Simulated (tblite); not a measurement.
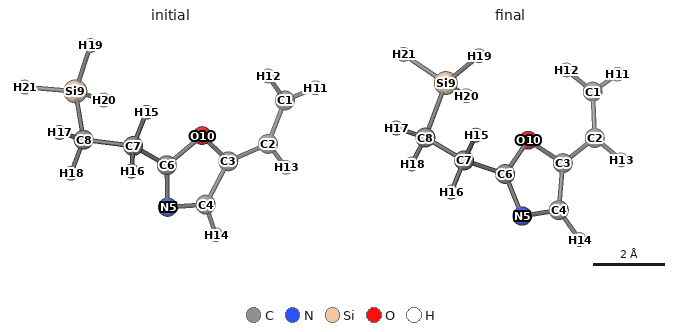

The structure of C7H11NOSi before (left) and after (right) a relaxation, at one scale.

The picture is a ball-and-stick view, seen at a tilt.

These are results of GFN2-xTB geometry optimisation, gas phase in tblite, not measurements. 

> Summarise the run.

H21 moves most after the best rigid fit: 1.44 Å. By element the largest moves are H 1.44 Å, C 1.03 Å, Si 0.89 Å, N 0.74 Å, O 0.42 Å. Near-neighbour distances that change, for instance: C8–Si9 1.863 → 1.909 Å, C3–O10 1.395 → 1.363 Å, Si9–H19 1.494 → 1.463 Å, C2–C3 1.413 → 1.438 Å. Among the angles between lasting bonds that change: C3–C2–H13 118.5° → 114.4°, C2–C3–O10 125.0° → 121.3°, C8–Si9–H21 110.2° → 106.5°. Among other motions, torsion angles change about C6–C7 by about 50°, C8–Si9 by about 20°. Over 221 geometry steps the energy falls by 0.238 eV.

Timing: the GFN2-xTB geometry optimisation behind this (21 atoms in its input) took 1.7 s (wall time) on one thread of Arm Neoverse V2, with a peak memory of 0.18 GiB. The host was shared with other jobs.
